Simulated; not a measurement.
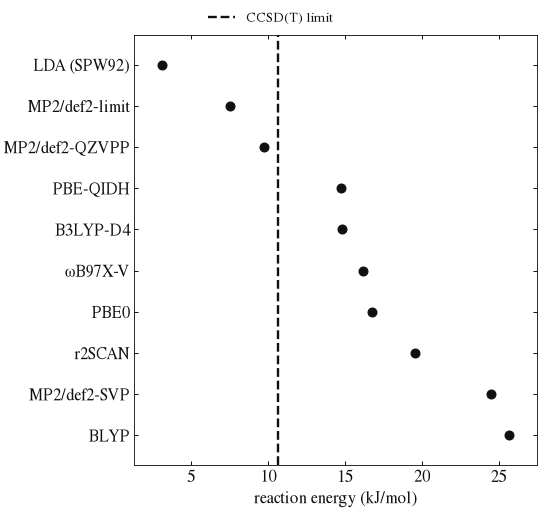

Electronic reaction energy of BF₃ (FB(F)F) + C₂H₇N (CNC) → C₂H₆BF₂N (CN(C)B(F)F) + HF (F) (SMILES in brackets) at several levels (functionals in def2-TZVPP unless a basis is named), isolated molecules at PBE0-D4 triple-zeta geometries, minima by their frequencies, no zero-point or thermal terms. The line is frozen-core CCSD(T) at the basis limit (MP2 extrapolated from triple and quadruple zeta, plus CCSD(T) less MP2 in a smaller set). PBE-QIDH holds a correlation term that converges slowly with the basis, so part of the distance to the limit is basis error. No dispersion term is added to PBE-QIDH, PBE0, r2SCAN and BLYP. The distance of MP2/def2-QZVPP and MP2/def2-SVP to the limit includes basis error. The limit lies 4.5 kJ/mol from CCSD(T)/def2-TZVPP, so the line itself is uncertain by a part of that.

### What range do the values span, the line included?

From 3.1 kJ/mol (LDA (SPW92)) to 25.7 kJ/mol (BLYP).

### Which level comes closest to the line (CCSD(T) limit), and which misses most?

Closest MP2/def2-QZVPP (9.7 kJ/mol), against 10.7 kJ/mol; farthest BLYP (25.7 kJ/mol).

Note: one conformer of each flexible molecule.
